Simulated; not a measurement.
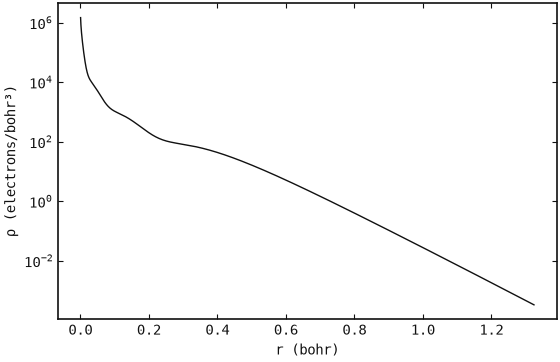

System: Po²⁷⁺ (Z = 84, 57 electrons), configuration [Kr] 4d10 4f11. The calculation used the in-house radial solver at this level: scalar-relativistic Kohn-Sham, r2SCAN, spin-unpolarised, spherical densities, finite nucleus.

```
Z 84
configuration [Kr] 4d10 4f11
relativity scalar-relativistic
functional r2scan,r2scan
spin unpolarised
nucleus finite rms 5.5628 fm
c 137.035999084
```

The plot shows the electron density ρ(r) on a logarithmic scale.

**Read the plot.**

The density falls from 1.5×10⁶ electrons/bohr³ at the inner end (r = 0.00060 bohr) to 0.001 at r = 1.24 bohr, a common measure of the size of an atom or ion. The steps in the slope mark the shells; the radial density has its minima at 0.020, 0.086 and 0.25 bohr.

The run behind this took 0.1 s of wall time on one thread (processor not recorded).
